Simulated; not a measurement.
**Co: geometry relaxation (part 1 of 2)**

System: Co (P6₃/mmc, 2 atoms in the cell).
Method: DFT HSE06, scalar-relativistic, plane waves, PAW (unnamed code).

The run did not end well. It belongs to a series of runs on one base structure; here: volume 10.839 Å³/atom. Figures and captions count atoms from 1; the log counts them from 0 in places.

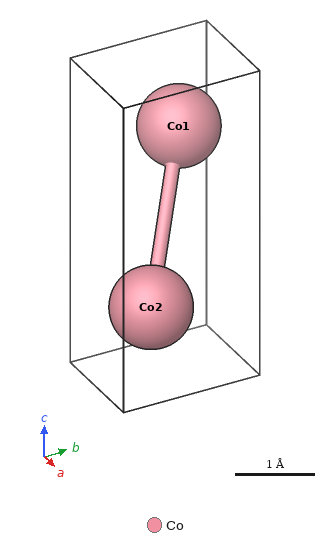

*The input geometry (ball-and-stick view of the cell of the calculation, seen slightly off an axis; atoms are numbered from 1 in the order of the input).*

Near neighbours in the crystal (not all of them lie inside the picture): Co has 12 Co at 2.47 to 2.49 Å.

Input file:
```yaml
crystal:
  lattice:
    - [2.4942948741, 0.0, 0.0]
    - [-1.247147437, 2.1601227255, 0.0]
    - [0.0, 0.0, 4.0234629604]
  atoms:
    - { symbol: Co, position: [0.3333333333, 0.6666666667, 0.75], spin: 2.32 }
    - { symbol: Co, position: [0.6666666667, 0.3333333333, 0.25], spin: 2.32 }
basis:
  ecutwfc: 600
  ecutrho_ratio: 5
kpoints:
  mp_grid: { grid: [10, 10, 6] }
hamiltonian:
  xc: hse06
scf:
  occupations: { method: gaussian, width: 0.05 }
  lower_state_search: light
output:
  forces: true
  stress: true
  eigenvalues: true
  populations: true
magnetization:
  spin_polarized: true
relax:
  f_tol: 0.02
  max_steps: 40
  cell: { stress_tol: 0.2, fix: [volume] }
```

Run on 4 threads of an x86-64 CPU, shared host.

Log:
```
Engine: dft, x86_64-unknown-linux-gnu
Pseudopotentials: kind: paw
Pseudopotential: Co, paw, valence charge 17, recommended cutoff 420 eV (normal), Co.paw
Functional definition: HSE06
  parameter a = 0.25
  parameter omega = 0.11/bohr
  exchange = pbe_x - a*pbe_x_sr(omega) + a*exact_x_sr(omega)
  correlation = pbe_c
Crystal: 2 atoms, lattice volume = 21.678 Å³
Basis set: ecut = 600 eV, 713 PW (Γ), exchange–correlation on 48×48×72 points (8 copies of the dense FFT grid, shifted against one another)
Bands: 24, of which v1, the nominal top of the filled ones, is band 17 counted from 1 (16 counted from 0)
Symmetry: 24 space group operations
Space group: P63/mmc (ITA 194), of the structure as read, at distance tolerance 2.8e-5 Å
Magnetic group: BNS 194.263 (UNI 1493), of the structure as read, at distance tolerance 2.8e-5 Å
k-points: 56 of 600
Non-local potential: Co, projectors of the file, l = 0: 3, l = 1: 2, l = 2: 3, l = 3: 1
PAW form: soft (Blöchl's): semilocal exchange-correlation on the pseudo side does not see the compensation charge
PAW frozen core: Co, regenerated for the run's functional, and the local potential with it (the file was generated under x = pbe(κ = 0.804, μ = 0.2195149727645171), c = pbe(β = 0.06672455060314922))
PAW one-centre angular grid: Co, 590 points (default); XC on 64 Gauss nodes
Initial density: superposition of atomic densities (chi_scale 0.1, normalization cell)
Starting moments: Σ|m| = 4.64 μB on 2 of 2 sites
Initial wavefunctions: pseudopotential atomic-orbital guess
Functional: x = pbe(κ = 0.804, μ = 0.2195149727645171), c = pbe(β = 0.06672455060314922), warm-up for x = pbe(κ = 0.804, μ = 0.2195149727645171) + 0.25 (exact − pbe) at short range (hse, ω = 0.20786987370883472 Å⁻¹), c = pbe(β = 0.06672455060314922); HSE06 as pw.x's `hse` composes it (authors' and Libxc's form: `xc: wpbeh`)
iter 1 solved again at ethr=8.94e-4 eV; its pass at ethr=1.00e-1 eV (dr2=3.04e-1 eV) is discarded
SCF iter   1: F=—  HF=-10252.064674 eV  |F-HF|=—  |Δ(HF+E_count)|=         —  Δρ=5.88e-2 (↑5.88e-2 ↓3.51e-2)  dr2=2.85e-1  dr2_m=3.39e-1  M=3.440 μB ∫|m|=3.553 μB  β_m=0.30  ethr=8.94e-4  ⟨swp⟩=4.5  Hψ=14751  notcnv=0
preconditioner: auto → none  [metal: Δε(μ)=0.026 eV  Ē_g=10.883 eV  σ=0.050 eV  W_gap=0.28  n_scr=8 (ndim 8)  ℏωp=33.8 eV  f_vac=0.000  D(μ)=1.89/eV (n_scr^D=22)  sad-step TF]
SCF iter   2: F=—  HF=-10252.164463 eV  |F-HF|=—  |Δ(HF+E_count)|=   9.98e-2  Δρ=3.74e-2 (↑3.74e-2 ↓2.74e-2)  dr2=5.27e-2  dr2_m=1.92e-1  M=3.361 μB ∫|m|=3.533 μB  β_m=0.30  ethr=8.37e-4  ⟨swp⟩=2.0  Hψ=5376  notcnv=0
iter 3 solved again at ethr=9.42e-6 eV; its pass at ethr=1.55e-4 eV (dr2=3.20e-3 eV) is discarded
SCF iter   3: F=—  HF=-10252.222357 eV  |F-HF|=—  |Δ(HF+E_count)|=   5.79e-2  Δρ=2.10e-2 (↑2.10e-2 ↓2.10e-2)  dr2=3.17e-3  dr2_m=8.66e-2  M=3.359 μB ∫|m|=3.561 μB  β_m=0.30  ethr=9.42e-6  ⟨swp⟩=3.1  Hψ=11620  notcnv=0  defer=3
SCF iter   4: F=—  HF=-10252.266891 eV  |F-HF|=—  |Δ(HF+E_count)|=   4.45e-2  Δρ=1.55e-2 (↑1.38e-2 ↓1.55e-2)  dr2=1.26e-3  dr2_m=4.23e-2  M=3.348 μB ∫|m|=3.574 μB  β_m=0.30  ethr=9.32e-6  ⟨swp⟩=4.0  Hψ=7429  notcnv=0  defer=3
SCF iter   5: F=—  HF=-10252.289799 eV  |F-HF|=—  |Δ(HF+E_count)|=   2.29e-2  Δρ=1.14e-2 (↑9.67e-3 ↓1.14e-2)  dr2=1.27e-3  dr2_m=2.16e-2  M=3.333 μB ∫|m|=3.580 μB  β_m=0.30  ethr=3.72e-6  ⟨swp⟩=3.1  Hψ=5464  notcnv=0  defer=9
SCF iter   6: F=—  HF=-10252.301786 eV  |F-HF|=—  |Δ(HF+E_count)|=   1.20e-2  Δρ=8.18e-3 (↑6.69e-3 ↓8.18e-3)  dr2=1.18e-3  dr2_m=1.06e-2  M=3.325 μB ∫|m|=3.587 μB  β_m=0.30  ethr=3.72e-6  ⟨swp⟩=3.1  Hψ=5084  notcnv=0  defer=13
Mixer restart at iter 6: flushing history
spin-set hold released at iteration 6 (site moments contracting): the magnetisation degrees of freedom join the quasi-Newton model from the next iteration; the mixer history was flushed
SCF iter   7: F=—  HF=-10252.308276 eV  |F-HF|=—  |Δ(HF+E_count)|=   6.49e-3  Δρ=5.30e-3 (↑4.78e-3 ↓5.30e-3)  dr2=1.88e-4  dr2_m=4.98e-3  M=3.322 μB ∫|m|=3.596 μB  β_m=0.62  ethr=3.48e-6  ⟨swp⟩=2.8  Hψ=5237  notcnv=0  defer=5
SCF iter   8: F=—  HF=-10252.316424 eV  |F-HF|=—  |Δ(HF+E_count)|=   8.15e-3  Δρ=3.50e-3 (↑3.50e-3 ↓1.55e-3)  dr2=2.81e-3  dr2_m=2.20e-4  M=3.318 μB ∫|m|=3.624 μB  β_m=0.47  ethr=5.53e-7  ⟨swp⟩=4.1  Hψ=8712  notcnv=0  defer=3
SCF iter   9: F=—  HF=-10252.315852 eV  |F-HF|=—  |Δ(HF+E_count)|=   5.72e-4  Δρ=1.10e-3 (↑9.29e-4 ↓1.10e-3)  dr2=4.35e-6  dr2_m=2.04e-4  M=3.318 μB ∫|m|=3.626 μB  β_m=0.73  ethr=5.53e-7  ⟨swp⟩=4.0  Hψ=8143  notcnv=0
SCF iter  10: F=—  HF=-10252.316033 eV  |F-HF|=—  |Δ(HF+E_count)|=   1.80e-4  Δρ=3.76e-4 (↑3.76e-4 ↓1.69e-4)  dr2=6.98e-6  dr2_m=1.35e-5  M=3.319 μB ∫|m|=3.635 μB  β_m=0.87  ethr=1.28e-8  ⟨swp⟩=4.2  Hψ=7053  notcnv=0
SCF iter  11: F=—  HF=-10252.316048 eV  |F-HF|=—  |Δ(HF+E_count)|=   1.49e-5  Δρ=7.38e-5 (↑2.36e-5 ↓7.38e-5)  dr2=4.99e-7  dr2_m=1.98e-7  M=3.319 μB ∫|m|=3.639 μB  β_m=0.77  ethr=1.28e-8  ⟨swp⟩=3.6  Hψ=5914  notcnv=0
SCF iter  12: F=—  HF=-10252.316047 eV  |F-HF|=—  |Δ(HF+E_count)|=   1.31e-7  Δρ=9.97e-6 (↑9.97e-6 ↓7.84e-6)  dr2=3.22e-9  dr2_m=1.41e-8  M=3.319 μB ∫|m|=3.639 μB  β_m=0.87  ethr=1.47e-9  ⟨swp⟩=3.0  Hψ=5208  notcnv=0
SCF iter  13: F=—  HF=-10252.316048 eV  |F-HF|=—  |Δ(HF+E_count)|=   3.19e-8  Δρ=4.77e-6 (↑2.17e-6 ↓4.77e-6)  dr2=4.03e-9  dr2_m=6.37e-10  M=3.319 μB ∫|m|=3.638 μB  β_m=0.94  ethr=9.48e-12  ⟨swp⟩=4.4  Hψ=8256  notcnv=0
SCF iter  14: F=-10252.316048 eV  HF=-10252.316048 eV  |F-HF|=7.28e-12  |Δ(HF+E_count)|=  2.44e-10  Δρ=5.70e-7 (↑3.42e-7 ↓5.70e-7)  dr2=2.26e-11  dr2_m=2.80e-11  M=3.319 μB ∫|m|=3.638 μB  ethr=9.48e-12  ⟨swp⟩=2.5  Hψ=4880  notcnv=0
SCF 1 converged in 14 iterations: F = -10252.316048 eV  dr2 = 2.26e-11
  greatest PAW one-centre occupation: 1.002 electrons in one spin orbital (limit 2), on the Co atom at site 0 (counted from 0), in its partial waves of l = 1
Initial density: handed on by an earlier stage of this run
Starting moments: Σ|m| = 4.64 μB on 2 of 2 sites; this step starts from the density that it was given
Initial wavefunctions: those handed on with the density
Functional: x = pbe(κ = 0.804, μ = 0.2195149727645171) + 0.25 (exact − pbe) at short range (hse, ω = 0.20786987370883472 Å⁻¹), c = pbe(β = 0.06672455060314922); HSE06 as pw.x's `hse` composes it (authors' and Libxc's form: `xc: wpbeh`)
Exchange kernel: α = 0.2500, screened, ω = 0.2079 Å⁻¹, Wigner–Seitz truncation, v(0) = 1046.7997 eV·Å³, q-mesh 10×10×6, nearest image of the exchange supercell L = 24.14 Å, pair-density grid 15×15×24, without the augmentation charges, whose exchange is taken in its separable form by FFT convolution over the k-point mesh (sized by the pseudopotential files, 18×18×36 at the most), smooth part of the exact exchange by density-matrix convolution
Frozen-core exchange: fock
iter 1 solved again at ethr=2.48e-5 eV; its pass at ethr=1.00e-1 eV (dr2=8.45e-3 eV) is discarded
SCF iter   1: F=—  HF=-10247.781034 eV  |F-HF|=—  |Δ(HF+E_count)|=         —  Δρ=4.44e-2 (↑4.44e-2 ↓3.74e-2)  dr2=3.36e-2  dr2_m=3.32e-1  M=3.533 μB ∫|m|=4.202 μB  β_m=0.30  ethr=2.48e-5  ⟨swp⟩=4.3  Hψ=15087  notcnv=0
preconditioner: auto → none  [insulator: Δε(μ)=0.079 eV  Ē_g=13.036 eV  σ=0.050 eV  W_gap=0.62  n_scr=8 (ndim 8)  ℏωp=33.8 eV  f_vac=0.000  D(μ)=1.52/eV (n_scr^D=22)]
SCF iter   2: F=—  HF=-10247.876809 eV  |F-HF|=—  |Δ(HF+E_count)|=   9.58e-2  Δρ=3.66e-2 (↑3.66e-2 ↓3.25e-2)  dr2=1.45e-2  dr2_m=2.37e-1  M=3.560 μB ∫|m|=4.287 μB  β_m=0.51  ethr=2.48e-5  ⟨swp⟩=3.5  Hψ=6468  notcnv=0  defer=1
SCF iter   3: F=—  HF=-10247.956154 eV  |F-HF|=—  |Δ(HF+E_count)|=   7.93e-2  Δρ=1.10e-2 (↑1.10e-2 ↓9.44e-3)  dr2=2.25e-3  dr2_m=2.07e-2  M=3.604 μB ∫|m|=4.559 μB  β_m=0.66  ethr=9.10e-6  ⟨swp⟩=4.3  Hψ=8686  notcnv=0
SCF iter   4: F=—  HF=-10247.971098 eV  |F-HF|=—  |Δ(HF+E_count)|=   1.49e-2  Δρ=6.84e-3 (↑1.43e-3 ↓6.84e-3)  dr2=5.19e-3  dr2_m=3.16e-3  M=3.679 μB ∫|m|=4.703 μB  β_m=0.70  ethr=7.61e-7  ⟨swp⟩=4.7  Hψ=8964  notcnv=0
SCF iter   5: F=—  HF=-10247.971315 eV  |F-HF|=—  |Δ(HF+E_count)|=   2.17e-4  Δρ=2.41e-3 (↑2.41e-3 ↓1.53e-3)  dr2=3.57e-4  dr2_m=7.21e-4  M=3.684 μB ∫|m|=4.721 μB  β_m=0.77  ethr=7.61e-7  ⟨swp⟩=4.0  Hψ=8278  notcnv=0
SCF iter   6: F=—  HF=-10247.972096 eV  |F-HF|=—  |Δ(HF+E_count)|=   7.81e-4  Δρ=9.55e-4 (↑9.55e-4 ↓7.19e-4)  dr2=3.91e-4  dr2_m=5.33e-5  M=3.712 μB ∫|m|=4.756 μB  β_m=0.88  ethr=2.87e-7  ⟨swp⟩=4.1  Hψ=7109  notcnv=0
SCF iter   7: F=—  HF=-10247.972539 eV  |F-HF|=—  |Δ(HF+E_count)|=   4.42e-4  Δρ=1.00e-3 (↑6.26e-4 ↓1.00e-3)  dr2=1.65e-4  dr2_m=1.21e-4  M=3.720 μB ∫|m|=4.749 μB  β_m=0.94  ethr=2.87e-7  ⟨swp⟩=3.4  Hψ=5652  notcnv=0
SCF iter   8: F=—  HF=-10247.974158 eV  |F-HF|=—  |Δ(HF+E_count)|=   1.62e-3  Δρ=9.05e-4 (↑4.45e-4 ↓9.05e-4)  dr2=2.43e-4  dr2_m=8.17e-5  M=3.782 μB ∫|m|=4.778 μB  β_m=0.29  ethr=6.75e-8  ⟨swp⟩=4.4  Hψ=8599  notcnv=0
SCF iter   9: F=—  HF=-10247.975458 eV  |F-HF|=—  |Δ(HF+E_count)|=   1.30e-3  Δρ=5.56e-4 (↑4.85e-4 ↓5.56e-4)  dr2=2.96e-4  dr2_m=4.50e-5  M=3.812 μB ∫|m|=4.789 μB  β_m=0.84  ethr=6.75e-8  ⟨swp⟩=4.2  Hψ=8249  notcnv=0
SCF iter  10: F=-10247.975541 eV  HF=-10247.975527 eV  |F-HF|=1.35e-5  |Δ(HF+E_count)|=   6.94e-5  Δρ=6.02e-4 (↑4.27e-4 ↓6.02e-4)  dr2=2.87e-4  dr2_m=4.54e-5  M=3.808 μB ∫|m|=4.784 μB  β_m=0.92  ethr=2.12e-8  ⟨swp⟩=4.0  Hψ=6897  notcnv=0
SCF iter  11: F=-10247.974513 eV  HF=-10247.974512 eV  |F-HF|=1.09e-6  |Δ(HF+E_count)|=   1.02e-3  Δρ=6.46e-4 (↑3.21e-4 ↓6.46e-4)  dr2=3.09e-4  dr2_m=3.74e-5  M=3.793 μB ∫|m|=4.782 μB  β_m=0.92  ethr=2.12e-8  ⟨swp⟩=4.5  Hψ=8562  notcnv=0  recentre
SCF iter  12: F=-10247.977124 eV  HF=-10247.977160 eV  |F-HF|=3.60e-5  |Δ(HF+E_count)|=   2.65e-3  Δρ=1.05e-3 (↑1.05e-3 ↓7.52e-4)  dr2=3.81e-4  dr2_m=1.15e-4  M=3.816 μB ∫|m|=4.786 μB  β_m=0.96  ethr=2.12e-8  ⟨swp⟩=4.6  Hψ=9003  notcnv=0
SCF iter  13: F=-10247.977350 eV  HF=-10247.977385 eV  |F-HF|=3.55e-5  |Δ(HF+E_count)|=   2.26e-4  Δρ=1.18e-3 (↑2.83e-4 ↓1.18e-3)  dr2=3.95e-4  dr2_m=9.18e-5  M=3.806 μB ∫|m|=4.781 μB  β_m=0.98  ethr=2.12e-8  ⟨swp⟩=4.0  Hψ=7537  notcnv=0
SCF iter  14: F=-10247.978473 eV  HF=-10247.978449 eV  |F-HF|=2.38e-5  |Δ(HF+E_count)|=   1.06e-3  Δρ=7.76e-4 (↑6.80e-4 ↓7.76e-4)  dr2=9.68e-5  dr2_m=9.46e-5  M=3.810 μB ∫|m|=4.779 μB  ethr=2.12e-8  ⟨swp⟩=4.4  Hψ=8665  notcnv=0
SCF 2 stopped early in 14 iterations: F = -10247.978473 eV  dr2 = 9.68e-5
[... from here on the iterations of each SCF are left out, up to the last one ...]
hybrid outer 1: dexx = +3.210e-1 eV, tail = 4.43e-3 eV
Exchange kernel: α = 0.2500, screened, ω = 0.2079 Å⁻¹, Wigner–Seitz truncation, v(0) = 1046.7997 eV·Å³, q-mesh 10×10×6, nearest image of the exchange supercell L = 24.14 Å, pair-density grid 15×15×24, without the augmentation charges, whose exchange is taken in its separable form by FFT convolution over the k-point mesh (sized by the pseudopotential files, 18×18×36 at the most), smooth part of the exact exchange by density-matrix convolution
Frozen-core exchange: fock
preconditioner: auto → none  [metal: Δε(μ)=0.021 eV  Ē_g=13.324 eV  σ=0.050 eV  W_gap=0.23  n_scr=8 (ndim 8)  ℏωp=33.8 eV  f_vac=0.000  D(μ)=1.01/eV (n_scr^D=2)]
SCF 3 stopped early in 11 iterations: F = -10247.977947 eV  dr2 = 2.71e-8
hybrid outer 2: dexx = +1.602e-3 eV, tail = 1.00e-5 eV, Δε = 7.76e-2 eV (about 1.25e-2 eV left of the loop's levels)
Exchange kernel: α = 0.2500, screened, ω = 0.2079 Å⁻¹, Wigner–Seitz truncation, v(0) = 1046.7997 eV·Å³, q-mesh 10×10×6, nearest image of the exchange supercell L = 24.14 Å, pair-density grid 15×15×24, without the augmentation charges, whose exchange is taken in its separable form by FFT convolution over the k-point mesh (sized by the pseudopotential files, 18×18×36 at the most), smooth part of the exact exchange by density-matrix convolution
Frozen-core exchange: fock
preconditioner: auto → none  [metal: Δε(μ)=0.037 eV  Ē_g=13.319 eV  σ=0.050 eV  W_gap=0.39  n_scr=8 (ndim 8)  ℏωp=33.8 eV  f_vac=0.000  D(μ)=1.11/eV (n_scr^D=8)]
SCF 4 converged in 8 iterations: F = -10247.977945 eV  dr2 = 1.88e-11
  Residual-converged pass: ⟨swp⟩=2.9  Hψ=5333  notcnv=0  max |occ|·‖R‖ = 2.3e-7 eV (tolerance 2.4e-7 eV)  dr2=1.91e-11  dr2_m=4.16e-11  dr2_onsite=4.08e-11  max |Δocc| = 1.8e-12
hybrid outer 3: dexx = +1.123e-7 eV, tail = 6.16e-9 eV, Δε = 1.22e-3 eV (about 1.45e-4 eV left of the loop's levels)
Exchange kernel: α = 0.2500, screened, ω = 0.2079 Å⁻¹, Wigner–Seitz truncation, v(0) = 1046.7997 eV·Å³, q-mesh 10×10×6, nearest image of the exchange supercell L = 24.14 Å, pair-density grid 15×15×24, without the augmentation charges, whose exchange is taken in its separable form by FFT convolution over the k-point mesh (sized by the pseudopotential files, 18×18×36 at the most), smooth part of the exact exchange by density-matrix convolution
Frozen-core exchange: fock
preconditioner: auto → none  [metal: Δε(μ)=0.036 eV  Ē_g=13.319 eV  σ=0.050 eV  W_gap=0.38  n_scr=8 (ndim 8)  ℏωp=33.8 eV  f_vac=0.000  D(μ)=1.11/eV (n_scr^D=8)]
SCF 5 converged in 5 iterations: F = -10247.977945 eV  dr2 = 4.78e-11
  Residual-converged pass: ⟨swp⟩=3.0  Hψ=5599  notcnv=0  max |occ|·‖R‖ = 2.4e-7 eV (tolerance 2.4e-7 eV)  dr2=4.84e-11  dr2_m=1.20e-11  dr2_onsite=5.09e-11  max |Δocc| = 1.3e-12
hybrid outer 4: dexx = +2.119e-9 eV, tail = 6.87e-10 eV, Δε = 8.84e-5 eV (about 1.08e-4 eV left of the loop's levels), ΔF = 8.10e-18 eV/Å (tail 5.03e-4)
at 1 of the mixer's solves, the last at iteration 3, and at 3 in the SCFs whose states led to this one, it left a direction of its history that read negative out of its fit and stepped the other way along it
this state was not tested for a lower state beside it, because the functional holds exact exchange (a hybrid, or Hartree-Fock), whose exchange loop this test does not read (fock_operator); the stability check (scf.self_checks: high) cannot read this state: a pseudopotential is PAW: the check reads norm-conserving sets alone
```

Time and hardware: the HSE06 fixed-volume relaxation behind this (2 atoms in its input) was stopped at its time limit after 8.7 min of wall time on 4 threads (processor not recorded). The unnamed code was a development build.
